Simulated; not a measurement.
## Run report: TiSi₁₆, nudged elastic band (part 1 of 3)

TiSi₁₆ (defect cell, 17 atoms in the cell), computed with DFT LDA, scalar-relativistic, plane waves, PAW, PAW set soft_1, no spin polarisation.

The run did not end well. It belongs to a series of runs on one base structure; here: band between the two ends. Figures and captions count atoms from 1; the log counts them from 0 in places.

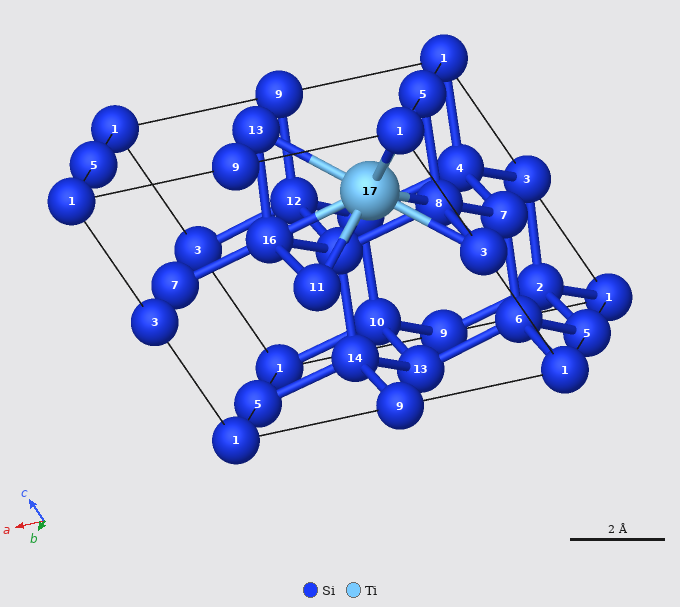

The structure as given in the input (ball-and-stick view of the cell of the calculation, seen at an oblique angle; atoms are numbered from 1 in the order of the input). An atom can appear more than once, as a periodic image. Near neighbours in the periodic cell (some may lie outside the picture): Si has 4 Si at 2.28 to 2.39 Å and 1 Ti at 2.42 to 2.75 Å; Si has 4 Si at 2.28 to 2.34 Å; Ti has 10 Si at 2.42 to 2.75 Å.

Input
```yaml
crystal:
  lattice:
    - [0.0, 5.43, 5.43]
    - [5.43, 0.0, 5.43]
    - [5.43, 5.43, 0.0]
  atoms:
    - { symbol: Si, position: [-0.00280029, 0.00311048, 0.0026685] }
    - { symbol: Si, position: [0.12951917, 0.12367301, 0.12336947] }
    - { symbol: Si, position: [-0.00283404, 0.00313885, 0.49694766] }
    - { symbol: Si, position: [0.12132442, 0.13662759, 0.62099761] }
    - { symbol: Si, position: [-0.00307461, 0.49727958, 0.00287212] }
    - { symbol: Si, position: [0.12123109, 0.62153933, 0.1360341] }
    - { symbol: Si, position: [7.476e-05, 0.50027519, 0.49979193] }
    - { symbol: Si, position: [0.12120342, 0.62154615, 0.62114973] }
    - { symbol: Si, position: [0.50000427, 0.00041222, -0.00022878] }
    - { symbol: Si, position: [0.62360944, 0.12388998, 0.12316617] }
    - { symbol: Si, position: [0.503157, 0.00337024, 0.4967164] }
    - { symbol: Si, position: [0.62357965, 0.12392067, 0.62929442] }
    - { symbol: Si, position: [0.50286435, 0.49751592, 0.00263559] }
    - { symbol: Si, position: [0.62333783, 0.62990197, 0.12337597] }
    - { symbol: Si, position: [0.5028252, 0.49754951, 0.49697805] }
    - { symbol: Si, position: [0.63633448, 0.62163861, 0.62100437] }
    - { symbol: Ti, position: [0.25003887, 0.7504304, 0.74973398] }
basis:
  ecutwfc: 420.0
kpoints:
  mp_grid: { grid: [2, 2, 2] }
hamiltonian:
  xc: lda
  pseudopotentials: { kind: paw, paw: { folder: soft_1 } }
scf:
  occupations: { method: gaussian, width: 0.05 }
  lower_state_search: "off"
neb:
  images: 5
  f_tol: 0.03
  initial_path: idpp
  max_iterations: 36
  optimiser: lbfgs
  spring: 2.0
  final_atoms:
    - { symbol: Si, position: [0.00085702, -0.00453343, 0.00210225] }
    - { symbol: Si, position: [0.12150675, 0.12786074, 0.12260578] }
    - { symbol: Si, position: [-0.0115709, 0.00364671, 0.5041796] }
    - { symbol: Si, position: [0.12165768, 0.12781814, 0.6285141] }
    - { symbol: Si, position: [0.00085624, 0.50141815, 0.00208309] }
    - { symbol: Si, position: [0.12423515, 0.62497561, 0.12563845] }
    - { symbol: Si, position: [0.00087772, 0.50141716, 0.49615224] }
    - { symbol: Si, position: [0.12166479, 0.62189908, 0.62848376] }
    - { symbol: Si, position: [0.50306454, 0.00364646, -0.01052283] }
    - { symbol: Si, position: [0.627242, 0.1278992, 0.12279862] }
    - { symbol: Si, position: [0.50322957, 0.00372225, 0.50440102] }
    - { symbol: Si, position: [0.62471956, 0.12471527, 0.62574652] }
    - { symbol: Si, position: [0.49474311, 0.50146574, 0.0021701] }
    - { symbol: Si, position: [0.62724113, 0.62191814, 0.12277643] }
    - { symbol: Si, position: [0.50325491, 0.48853842, 0.50436134] }
    - { symbol: Si, position: [0.62723632, 0.6220293, 0.62858706] }
    - { symbol: Ti, position: [0.37456175, 0.87483314, 0.37565319] }
  order_check: true
```

Launch command:
```bash
dft run input.yaml --threads 1 --pin off --max-ram 3072MiB --backend cpu --events-out ev --progress --plain --runs-dir out
```

What the program printed
```
Warning: neb: disabling space-group detection — the band's intermediate images generally break the endpoint symmetry, so no spatial operation reduces the k-mesh or symmetrises the density, except that a semilocal band can use its path's symmetry ahead of convergence; time reversal is kept, so that k and −k are solved as one point where they differ and the mesh holds both, and exact exchange and, on two spinor components, a DFT+U term hold to it where the run has them: on two components no moment then forms, and a state that bears one, which a typed moment (crystal.atoms[].spin; refused beside efield: under a hybrid functional) reaches, can lie lower, under hf by electronvolts; crystal.symmetry.detect: false (a key that needs symmetry detection or time reversal refuses this as the deck is read) with time_reversal: false beside it drops time reversal too
Warning: [file] the record states the generating functional pbe (its physics header spells it `PBE`), which answers neither for hamiltonian.xc's functional nor for the lda family's — results may be inconsistent (PPs are generated against a specific XC)
Warning: [file] the record states the generating functional pbe (its physics header spells it `PBE`), which answers neither for hamiltonian.xc's functional nor for the lda family's — results may be inconsistent (PPs are generated against a specific XC)
Engine: dft, aarch64-unknown-linux-gnu
Pseudopotentials: kind: paw
Pseudopotential: Si, paw, valence charge 4, recommended cutoff 420 eV (normal), [file]
Pseudopotential: Ti, paw, valence charge 12, recommended cutoff 420 eV (normal), [file]
Functional definition: SPW92
  exchange = slater_x
  correlation = pw_c
NEB image 0
Crystal: 17 atoms, lattice volume = 320.206 Å³
Basis set: ecut = 420 eV, 6231 PW (Γ)
Bands: 55, of which v1, the nominal top of the filled ones, is band 38 counted from 1 (37 counted from 0)
Symmetry: 1 space group operations
k-points: 8
Non-local potential: Si, projectors of the file, l = 0: 2, l = 1: 2, l = 2: 1
Non-local potential: Ti, projectors of the file, l = 0: 3, l = 1: 2, l = 2: 3, l = 3: 1
PAW form: soft (Blöchl's): semilocal exchange-correlation on the pseudo side does not see the compensation charge
PAW frozen core: Si, regenerated for the run's functional, and the local potential with it (the file was generated under x = pbe(κ = 0.804, μ = 0.2195149727645171), c = pbe(β = 0.06672455060314922))
PAW frozen core: Ti, regenerated for the run's functional, and the local potential with it (the file was generated under x = pbe(κ = 0.804, μ = 0.2195149727645171), c = pbe(β = 0.06672455060314922))
PAW one-centre angular grid: Si, 110 points (default); XC on 64 Gauss nodes
PAW one-centre angular grid: Ti, 590 points (default); XC on 64 Gauss nodes
Initial density: superposition of atomic densities (chi_scale 0.1, normalization cell, long waves kept (reshape's long-wave potential 0.02 eV rms))
Initial wavefunctions: pseudopotential atomic-orbital guess
Functional: x = slater, c = lda
SCF iter   1: F=—  HF=-12194.002777 eV  |F-HF|=—  |Δ(HF+E_count)|=         —  Δρ=9.50e-2  dr2=7.82e1  ethr=3.10e-3  ⟨swp⟩=8.4  Hψ=2361  notcnv=0  defer=26
preconditioner: auto → Resta (q_TF=auto, 2.147 Å⁻¹)  ε∞=6.2  [insulator: Δε(μ)=0.155 eV  Ē_g=7.539 eV  σ=0.050 eV  W_gap=0.55  n_scr=58 (ndim 8)  ℏωp=17.1 eV  f_vac=0.000  D(μ)=38.82/eV (n_scr^D=536)  ε∞_Penn≈6.2]
SCF iter   2: F=—  HF=-12188.683445 eV  |F-HF|=—  |Δ(HF+E_count)|=    5.32e0  Δρ=4.39e-2  dr2=1.66e1  ethr=3.10e-3  ⟨swp⟩=3.8  Hψ=857  notcnv=0  defer=67
preconditioner: auto → Kerker (q_TF=auto, 2.147 Å⁻¹)  [metal: Δε(μ)=0.051 eV  Ē_g=7.528 eV  σ=0.050 eV  W_gap=0.46  n_scr=58 (ndim 8)  ℏωp=17.1 eV  f_vac=0.000  D(μ)=29.00/eV (n_scr^D=338)]
SCF iter   3: F=—  HF=-12186.870987 eV  |F-HF|=—  |Δ(HF+E_count)|=    1.81e0  Δρ=6.58e-3  dr2=2.14e-1  ethr=3.10e-3  ⟨swp⟩=3.5  Hψ=741  notcnv=0  defer=67
SCF iter   4: F=—  HF=-12186.840543 eV  |F-HF|=—  |Δ(HF+E_count)|=   3.04e-2  Δρ=1.96e-3  dr2=2.82e-2  ethr=2.82e-4  ⟨swp⟩=3.1  Hψ=603  notcnv=0  defer=69
SCF iter   5: F=—  HF=-12186.836517 eV  |F-HF|=—  |Δ(HF+E_count)|=   4.03e-3  Δρ=4.76e-4  dr2=1.42e-3  ethr=3.71e-5  ⟨swp⟩=2.0  Hψ=552  notcnv=0  defer=69
SCF iter   6: F=—  HF=-12186.836336 eV  |F-HF|=—  |Δ(HF+E_count)|=   1.80e-4  Δρ=1.37e-4  dr2=1.77e-4  ethr=1.87e-6  ⟨swp⟩=2.0  Hψ=578  notcnv=0  defer=69
SCF iter   7: F=—  HF=-12186.836308 eV  |F-HF|=—  |Δ(HF+E_count)|=   2.83e-5  Δρ=3.42e-5  dr2=6.26e-6  ethr=2.33e-7  ⟨swp⟩=2.4  Hψ=613  notcnv=0  defer=69
SCF iter   8: F=—  HF=-12186.836280 eV  |F-HF|=—  |Δ(HF+E_count)|=   2.75e-5  Δρ=1.42e-5  dr2=6.71e-7  ethr=8.23e-9  ⟨swp⟩=2.0  Hψ=738  notcnv=0  defer=69
SCF iter   9: F=—  HF=-12186.836280 eV  |F-HF|=—  |Δ(HF+E_count)|=   1.35e-7  Δρ=4.93e-6  dr2=1.13e-7  ethr=1.32e-10  ⟨swp⟩=5.0  Hψ=1405  notcnv=0
SCF iter  10: F=-12186.836280 eV  HF=-12186.836280 eV  |F-HF|=2.54e-9  |Δ(HF+E_count)|=   1.74e-8  Δρ=9.49e-7  dr2=5.74e-9  ethr=1.32e-10  ⟨swp⟩=4.0  Hψ=1273  notcnv=0
SCF 1 converged in 10 iterations: F = -12186.836280 eV  dr2 = 5.74e-9
  greatest PAW one-centre occupation: 0.998 electrons in one spin orbital (limit 2), on the Ti atom at site 16 (counted from 0), in its partial waves of l = 0
NSCF: frozen V_eff on 8 k-points
NEB image 6
SCF iter   1: F=—  HF=-12194.007336 eV  |F-HF|=—  |Δ(HF+E_count)|=         —  Δρ=9.50e-2  dr2=7.82e1  ethr=3.10e-3  ⟨swp⟩=8.1  Hψ=2311  notcnv=0  defer=28
preconditioner: auto → Resta (q_TF=auto, 2.147 Å⁻¹)  ε∞=6.1  [insulator: Δε(μ)=0.155 eV  Ē_g=7.543 eV  σ=0.050 eV  W_gap=0.54  n_scr=58 (ndim 8)  ℏωp=17.1 eV  f_vac=0.000  D(μ)=38.80/eV (n_scr^D=536)  ε∞_Penn≈6.1]
SCF iter   2: F=—  HF=-12188.684806 eV  |F-HF|=—  |Δ(HF+E_count)|=    5.32e0  Δρ=4.39e-2  dr2=1.66e1  ethr=3.10e-3  ⟨swp⟩=4.0  Hψ=925  notcnv=0  defer=67
preconditioner: auto → Kerker (q_TF=auto, 2.147 Å⁻¹)  [metal: Δε(μ)=0.048 eV  Ē_g=7.534 eV  σ=0.050 eV  W_gap=0.44  n_scr=58 (ndim 8)  ℏωp=17.1 eV  f_vac=0.000  D(μ)=29.05/eV (n_scr^D=338)]
SCF iter   3: F=—  HF=-12186.870144 eV  |F-HF|=—  |Δ(HF+E_count)|=    1.81e0  Δρ=6.52e-3  dr2=2.12e-1  ethr=3.10e-3  ⟨swp⟩=3.5  Hψ=741  notcnv=0  defer=67
SCF iter   4: F=—  HF=-12186.840362 eV  |F-HF|=—  |Δ(HF+E_count)|=   2.98e-2  Δρ=1.94e-3  dr2=2.76e-2  ethr=2.78e-4  ⟨swp⟩=3.1  Hψ=612  notcnv=0  defer=69
SCF iter   5: F=—  HF=-12186.836542 eV  |F-HF|=—  |Δ(HF+E_count)|=   3.82e-3  Δρ=4.82e-4  dr2=1.41e-3  ethr=3.64e-5  ⟨swp⟩=2.0  Hψ=552  notcnv=0  defer=69
SCF iter   6: F=—  HF=-12186.836372 eV  |F-HF|=—  |Δ(HF+E_count)|=   1.69e-4  Δρ=1.37e-4  dr2=1.74e-4  ethr=1.86e-6  ⟨swp⟩=2.0  Hψ=581  notcnv=0  defer=69
SCF iter   7: F=—  HF=-12186.836339 eV  |F-HF|=—  |Δ(HF+E_count)|=   3.32e-5  Δρ=4.55e-5  dr2=7.92e-6  ethr=2.30e-7  ⟨swp⟩=2.2  Hψ=594  notcnv=0  defer=69
SCF iter   8: F=—  HF=-12186.836304 eV  |F-HF|=—  |Δ(HF+E_count)|=   3.50e-5  Δρ=2.09e-5  dr2=1.31e-6  ethr=1.04e-8  ⟨swp⟩=2.0  Hψ=749  notcnv=0  defer=69
SCF iter   9: F=—  HF=-12186.836304 eV  |F-HF|=—  |Δ(HF+E_count)|=   2.84e-7  Δρ=4.68e-6  dr2=1.29e-7  ethr=1.73e-9  ⟨swp⟩=2.0  Hψ=677  notcnv=0  defer=69
SCF iter  10: F=-12186.836304 eV  HF=-12186.836304 eV  |F-HF|=2.25e-9  |Δ(HF+E_count)|=   1.55e-8  Δρ=8.79e-7  dr2=5.19e-9  ethr=1.32e-10  ⟨swp⟩=4.9  Hψ=1333  notcnv=0
SCF 2 converged in 10 iterations: F = -12186.836304 eV  dr2 = 5.19e-9
NSCF: frozen V_eff on 8 k-points
NEB end point (image 0): max|allowed force component| = 9.174e-3 eV/Å (the criterion of neb.relax_end_points is 1.000e-2)
NEB end point (image 6): max|allowed force component| = 2.320e-3 eV/Å (the criterion of neb.relax_end_points is 1.000e-2)
NEB image 1
[...]
preconditioner: auto → Kerker (q_TF=auto, 2.147 Å⁻¹)  [metal: Δε(μ)=0.033 eV  Ē_g=7.522 eV  σ=0.050 eV  W_gap=0.36  n_scr=58 (ndim 8)  ℏωp=17.1 eV  f_vac=0.000  D(μ)=6.08/eV (n_scr^D=26)]
NEB image 2
preconditioner: auto → Kerker (q_TF=auto, 2.147 Å⁻¹)  [metal: Δε(μ)=0.026 eV  Ē_g=7.477 eV  σ=0.050 eV  W_gap=0.27  n_scr=58 (ndim 8)  ℏωp=17.1 eV  f_vac=0.000  D(μ)=11.72/eV (n_scr^D=88)]
NEB image 3
preconditioner: auto → Kerker (q_TF=auto, 2.147 Å⁻¹)  [metal: Δε(μ)=0.027 eV  Ē_g=7.478 eV  σ=0.050 eV  W_gap=0.28  n_scr=58 (ndim 8)  ℏωp=17.1 eV  f_vac=0.000  D(μ)=9.76/eV (n_scr^D=64)]
preconditioner: auto → Resta (q_TF=auto, 2.147 Å⁻¹)  ε∞=6.3  [insulator: Δε(μ)=0.058 eV  Ē_g=7.430 eV  σ=0.050 eV  W_gap=0.56  n_scr=58 (ndim 8)  ℏωp=17.1 eV  f_vac=0.000  D(μ)=7.18/eV (n_scr^D=58)  ε∞_Penn≈6.3]
NEB image 4
preconditioner: auto → Kerker (q_TF=auto, 2.147 Å⁻¹)  [metal: Δε(μ)=0.016 eV  Ē_g=7.479 eV  σ=0.050 eV  W_gap=0.18  n_scr=58 (ndim 8)  ℏωp=17.1 eV  f_vac=0.000  D(μ)=9.11/eV (n_scr^D=58)]
NEB image 5
preconditioner: auto → Resta (q_TF=auto, 2.147 Å⁻¹)  ε∞=6.2  [insulator: Δε(μ)=0.107 eV  Ē_g=7.524 eV  σ=0.050 eV  W_gap=0.51  n_scr=58 (ndim 8)  ℏωp=17.1 eV  f_vac=0.000  D(μ)=7.55/eV (n_scr^D=58)  ε∞_Penn≈6.2]
preconditioner: auto → Kerker (q_TF=auto, 2.147 Å⁻¹)  [metal: Δε(μ)=0.016 eV  Ē_g=7.511 eV  σ=0.050 eV  W_gap=0.18  n_scr=58 (ndim 8)  ℏωp=17.1 eV  f_vac=0.000  D(μ)=12.79/eV (n_scr^D=112)]
NEB iter   1: max|band force component| = 3.659e0 eV/Å  barrier→ = 2.4336 eV  barrier← = 2.4336 eV  Δτ_max = 0.0663 Å  (70 SCF iters)
NEB image 1
Initial density: handed on by an earlier stage of this run
Initial wavefunctions: those handed on with the density
preconditioner: auto → Kerker (q_TF=auto, 2.147 Å⁻¹)  [metal: Δε(μ)=0.016 eV  Ē_g=7.472 eV  σ=0.050 eV  W_gap=0.18  n_scr=58 (ndim 8)  ℏωp=17.1 eV  f_vac=0.000  D(μ)=21.97/eV (n_scr^D=258)]
NEB image 2
preconditioner: auto → Resta (q_TF=auto, 2.147 Å⁻¹)  ε∞=6.3  [insulator: Δε(μ)=0.126 eV  Ē_g=7.432 eV  σ=0.050 eV  W_gap=0.92  n_scr=58 (ndim 8)  ℏωp=17.1 eV  f_vac=0.000  D(μ)=1.95/eV (n_scr^D=8)  ε∞_Penn≈6.3]
NEB image 3
preconditioner: auto → Kerker (q_TF=auto, 2.147 Å⁻¹)  [metal: Δε(μ)=0.025 eV  Ē_g=7.424 eV  σ=0.050 eV  W_gap=0.28  n_scr=58 (ndim 8)  ℏωp=17.1 eV  f_vac=0.000  D(μ)=15.84/eV (n_scr^D=136)]
preconditioner: auto → Resta (q_TF=auto, 2.147 Å⁻¹)  ε∞=6.3  [insulator: Δε(μ)=0.048 eV  Ē_g=7.420 eV  σ=0.050 eV  W_gap=0.50  n_scr=58 (ndim 8)  ℏωp=17.1 eV  f_vac=0.000  D(μ)=13.48/eV (n_scr^D=112)  ε∞_Penn≈6.3]
NEB image 4
preconditioner: auto → Resta (q_TF=auto, 2.147 Å⁻¹)  ε∞=6.3  [insulator: Δε(μ)=0.106 eV  Ē_g=7.432 eV  σ=0.050 eV  W_gap=0.86  n_scr=58 (ndim 8)  ℏωp=17.1 eV  f_vac=0.000  D(μ)=2.57/eV (n_scr^D=14)  ε∞_Penn≈6.3]
NEB image 5
preconditioner: auto → Kerker (q_TF=auto, 2.147 Å⁻¹)  [metal: Δε(μ)=0.021 eV  Ē_g=7.477 eV  σ=0.050 eV  W_gap=0.22  n_scr=58 (ndim 8)  ℏωp=17.1 eV  f_vac=0.000  D(μ)=22.11/eV (n_scr^D=258)]
NEB iter   2: max|band force component| = 1.878e0 eV/Å  barrier→ = 2.0631 eV  barrier← = 2.0631 eV  Δτ_max = 0.0930 Å  (33 SCF iters)
[... from here on the SCF iterations and repeated set-up lines of each step are left out, up to the last step ...]
NEB image 1
NEB image 2
NEB image 3
NEB image 4
NEB image 5
NEB iter   3: max|band force component| = 5.684e-1 eV/Å  barrier→ = 1.8647 eV  barrier← = 1.8647 eV  Δτ_max = 0.0295 Å  (35 SCF iters)
NEB image 1
NEB image 2
NEB image 3
NEB image 4
NEB image 5
NEB iter   4: max|band force component| = 3.621e-1 eV/Å  barrier→ = 1.8424 eV  barrier← = 1.8424 eV  CI = image 3  Δτ_max = 0.0065 Å  (30 SCF iters)
NEB image 1
NEB image 2
NEB image 3
NEB image 4
NEB image 5
NEB iter   5: max|band force component| = 2.321e-1 eV/Å  barrier→ = 1.8345 eV  barrier← = 1.8345 eV  CI = image 3  Δτ_max = 0.0409 Å  (30 SCF iters)
NEB image 1
NEB image 2
NEB image 3
NEB image 4
NEB image 5
NEB iter   6: max|band force component| = 3.933e-1 eV/Å  barrier→ = 1.8188 eV  barrier← = 1.8188 eV  CI = image 3  Δτ_max = 0.0072 Å  (30 SCF iters)
NEB image 1
NEB image 2
NEB image 3
NEB image 4
NEB image 5
NEB iter   7: max|band force component| = 2.194e-1 eV/Å  barrier→ = 1.8125 eV  barrier← = 1.8125 eV  CI = image 3  Δτ_max = 0.0203 Å  (30 SCF iters)
NEB image 1
NEB image 2
NEB image 3
NEB image 4
NEB image 5
NEB iter   8: max|band force component| = 2.179e-1 eV/Å  barrier→ = 1.8030 eV  barrier← = 1.8031 eV  CI = image 3  Δτ_max = 0.0189 Å  (30 SCF iters)
NEB image 1
NEB image 2
NEB image 3
NEB image 4
NEB image 5
NEB iter   9: max|band force component| = 3.907e-1 eV/Å  barrier→ = 1.7963 eV  barrier← = 1.7963 eV  CI = image 3  Δτ_max = 0.0070 Å  (30 SCF iters)
NEB image 1
NEB image 2
NEB image 3
NEB image 4
NEB image 5
NEB iter  10: max|band force component| = 2.116e-1 eV/Å  barrier→ = 1.7902 eV  barrier← = 1.7903 eV  CI = image 3  Δτ_max = 0.0142 Å  (30 SCF iters)
NEB image 1
NEB image 2
NEB image 3
NEB image 4
NEB image 5
NEB iter  11: max|band force component| = 1.267e-1 eV/Å  barrier→ = 1.7837 eV  barrier← = 1.7837 eV  CI = image 3  Δτ_max = 0.0099 Å  (30 SCF iters)
NEB image 1
NEB image 2
NEB image 3
NEB image 4
NEB image 5
NEB iter  12: max|band force component| = 2.323e-1 eV/Å  barrier→ = 1.7802 eV  barrier← = 1.7803 eV  CI = image 3  Δτ_max = 0.0042 Å  (30 SCF iters)
NEB image 1
NEB image 2
NEB image 3
NEB image 4
NEB image 5
NEB iter  13: max|band force component| = 1.291e-1 eV/Å  barrier→ = 1.7778 eV  barrier← = 1.7778 eV  CI = image 3  Δτ_max = 0.0117 Å  (30 SCF iters)
NEB image 1
NEB image 2
NEB image 3
NEB image 4
NEB image 5
NEB iter  14: max|band force component| = 1.326e-1 eV/Å  barrier→ = 1.7735 eV  barrier← = 1.7735 eV  CI = image 3  Δτ_max = 0.0024 Å  (30 SCF iters)
NEB image 1
NEB image 2
NEB image 3
NEB image 4
NEB image 5
NEB iter  15: max|band force component| = 8.523e-2 eV/Å  barrier→ = 1.7722 eV  barrier← = 1.7723 eV  CI = image 3  Δτ_max = 0.0130 Å  (30 SCF iters)
NEB image 1
NEB image 2
NEB image 3
NEB image 4
NEB image 5
NEB iter  16: max|band force component| = 1.697e-1 eV/Å  barrier→ = 1.7682 eV  barrier← = 1.7682 eV  CI = image 3  Δτ_max = 0.0031 Å  (30 SCF iters)
NEB image 1
NEB image 2
NEB image 3
NEB image 4
NEB image 5
NEB iter  17: max|band force component| = 9.246e-2 eV/Å  barrier→ = 1.7667 eV  barrier← = 1.7667 eV  CI = image 3  Δτ_max = 0.0085 Å  (30 SCF iters)
NEB image 1
NEB image 2
NEB image 3
NEB image 4
NEB image 5
NEB iter  18: max|band force component| = 1.071e-1 eV/Å  barrier→ = 1.7642 eV  barrier← = 1.7642 eV  CI = image 3  Δτ_max = 0.0018 Å  (30 SCF iters)
NEB image 1
NEB image 2
NEB image 3
NEB image 4
NEB image 5
NEB iter  19: max|band force component| = 7.069e-2 eV/Å  barrier→ = 1.7634 eV  barrier← = 1.7635 eV  CI = image 3  Δτ_max = 0.0103 Å  (30 SCF iters)
NEB image 1
NEB image 2
NEB image 3
NEB image 4
NEB image 5
NEB iter  20: max|band force component| = 1.234e-1 eV/Å  barrier→ = 1.7610 eV  barrier← = 1.7610 eV  CI = image 3  Δτ_max = 0.0022 Å  (30 SCF iters)
NEB image 1
NEB image 2
NEB image 3
NEB image 4
NEB image 5
NEB iter  21: max|band force component| = 7.020e-2 eV/Å  barrier→ = 1.7602 eV  barrier← = 1.7602 eV  CI = image 3  Δτ_max = 0.0067 Å  (30 SCF iters)
NEB image 1
NEB image 2
NEB image 3
NEB image 4
NEB image 5
NEB iter  22: max|band force component| = 8.660e-2 eV/Å  barrier→ = 1.7586 eV  barrier← = 1.7586 eV  CI = image 3  Δτ_max = 0.0013 Å  (30 SCF iters)
NEB image 1
NEB image 2
NEB image 3
NEB image 4
NEB image 5
NEB iter  23: max|band force component| = 5.845e-2 eV/Å  barrier→ = 1.7581 eV  barrier← = 1.7582 eV  CI = image 3  Δτ_max = 0.0088 Å  (30 SCF iters)
NEB image 1
NEB image 2
NEB image 3
NEB image 4
NEB image 5
NEB iter  24: max|band force component| = 8.940e-2 eV/Å  barrier→ = 1.7566 eV  barrier← = 1.7566 eV  CI = image 3  Δτ_max = 0.0016 Å  (30 SCF iters)
NEB image 1
NEB image 2
NEB image 3
NEB image 4
NEB image 5
NEB iter  25: max|band force component| = 5.748e-2 eV/Å  barrier→ = 1.7561 eV  barrier← = 1.7562 eV  CI = image 3  Δτ_max = 0.0059 Å  (30 SCF iters)
NEB image 1
NEB image 2
NEB image 3
NEB image 4
NEB image 5
NEB iter  26: max|band force component| = 6.980e-2 eV/Å  barrier→ = 1.7552 eV  barrier← = 1.7552 eV  CI = image 3  Δτ_max = 0.0010 Å  (30 SCF iters)
NEB image 1
NEB image 2
NEB image 3
NEB image 4
NEB image 5
NEB iter  27: max|band force component| = 4.802e-2 eV/Å  barrier→ = 1.7549 eV  barrier← = 1.7549 eV  CI = image 3  Δτ_max = 0.0072 Å  (30 SCF iters)
NEB image 1
NEB image 2
NEB image 3
NEB image 4
```

Cost: the LDA path search behind this (17 atoms in its input) lasted 18 min of wall time on one thread of Arm Neoverse V2, with a peak memory of 0.79 GiB. The host was shared with other jobs. The program was a development build.
